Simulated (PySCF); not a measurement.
Input file:

```
{"job": {"kind": "nmr", "xc": "PBE0", "basis": "pcSseg-1"}, "charge": 0, "multiplicity": 1}
O     -0.600499    -2.245588     0.957136
C     -0.751308    -0.917125     0.527594
C     -1.330590    -0.826101    -0.891044
Si    -1.538180     0.961446    -1.509638
C      0.554777    -0.197745     0.560408
N      1.711564    -0.717326     0.292217
C      2.597172     0.319155     0.382906
C      1.911594     1.444016     0.705744
O      0.603921     1.116765     0.821516
H      0.179023    -2.613622     0.521299
H     -1.438067    -0.442801     1.236885
H     -0.670102    -1.380241    -1.562001
H     -2.288452    -1.348208    -0.889662
H     -0.240991     1.512268    -1.907749
H     -2.414199     0.926196    -2.680793
H     -2.131588     1.781607    -0.454537
H      3.642670     0.172206     0.210638
H      2.194497     2.461417     0.875908
```

Run with:

```sh
OMP_NUM_THREADS=1 python probes_run.py task.json out
```

Geometry: GFN2-xTB.

Computed with PBE0/pcSseg-1, SCF density, gas phase, non-relativistic in PySCF 2.14.0.

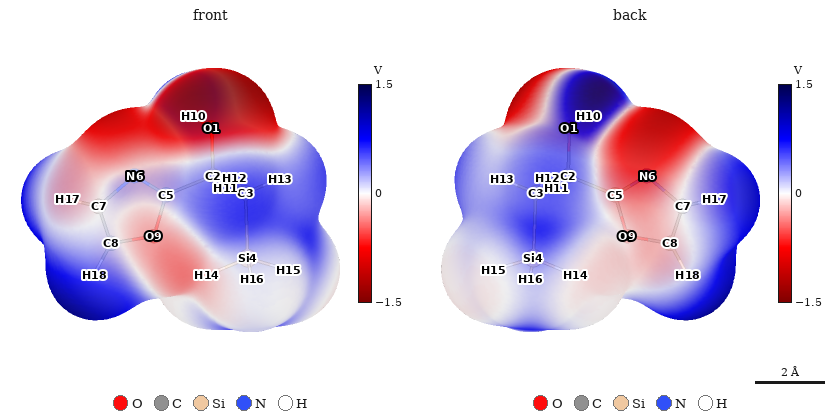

C$_{5}$H$_{9}$NO$_{2}$Si (SMILES O[C@H](C[SiH3])c1ncco1). The molecular electrostatic potential painted on the density surface at 0.001 e/bohr³, seen from the front and from behind; the colour scale runs from red (negative) to blue (positive).

**Which sites attract a positive test charge, and which a negative one?**

A positive charge is drawn to the negative regions and a negative charge to the positive ones. The most negative region (about −1.4 V) lies over O1, the most positive (about +1.2 V) over H10 and H18. O1 is a likely acceptor of a hydrogen bond.

Time and hardware: the PBE0/pcSseg-1 NMR shielding run behind this (18 atoms in its input) took 27 s (wall time) on one thread of AMD EPYC 9B45, with a peak memory of 0.9 GiB. The host was shared with other jobs.
